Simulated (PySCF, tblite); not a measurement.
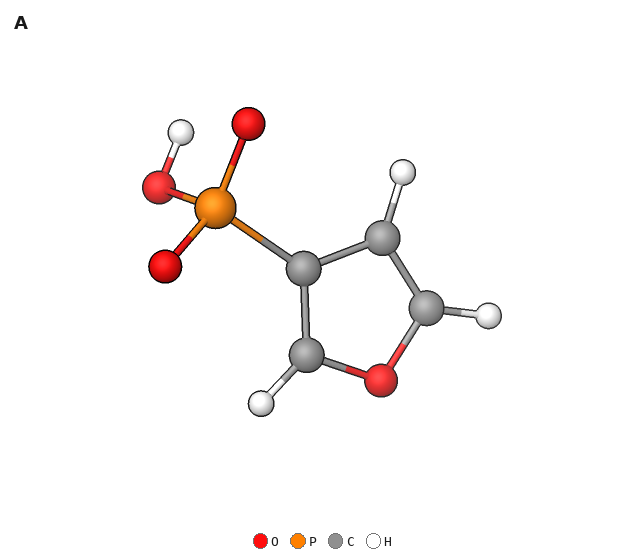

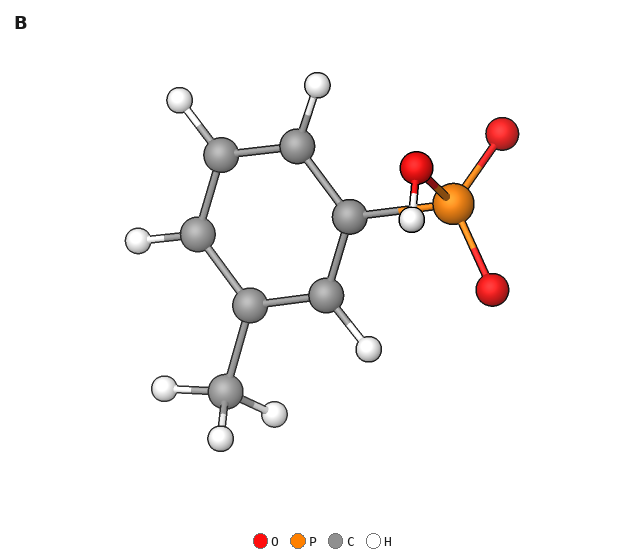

Two related species, optimised with GFN2-xTB; properties computed with PySCF 2.14.0. Both: charge −1, singlet.

Identify both.

A is C4H4O4P(-) (O=[P@]([O-])(O)c1ccoc1), B is C7H8O3P(-) (Cc1cccc([P@](=O)([O-])O)c1).

Compare them. With PBE0/pcSseg-1: HOMO energy (Kohn–Sham orbital) (eV), shielding of P (ppm), Hirshfeld charge of P (e), IAO charge of P (e). With GFN2-xTB: mean P–C length (Å), mean P–O length (Å).

```tsv
quantity	A	B
HOMO energy (Kohn–Sham orbital) (eV)	−2.36	−2.38
shielding of P (ppm)	329.6	320.6
Hirshfeld charge of P (e)	0.37	0.37
IAO charge of P (e)	1.85	1.84
mean P–C length (Å)	1.839	1.848
mean P–O length (Å)	1.548	1.550
```

Each is one conformer, and GFN2-xTB frequency runs at these geometries show minima.

The geometry is semi-empirical. Around P such bond lengths and angles can be off by a tenth of an ångström or more and by several degrees, and values that hang on the shape move with them.

Wall time of the runs with 13 to 19 atoms in the input: PBE0/pcSseg-1 NMR shielding in PySCF (2 runs), 31 to 59 s each. They ran on one thread of Arm Neoverse V1. Each time covers all that its run computed. The hosts were shared, so the times are rough.
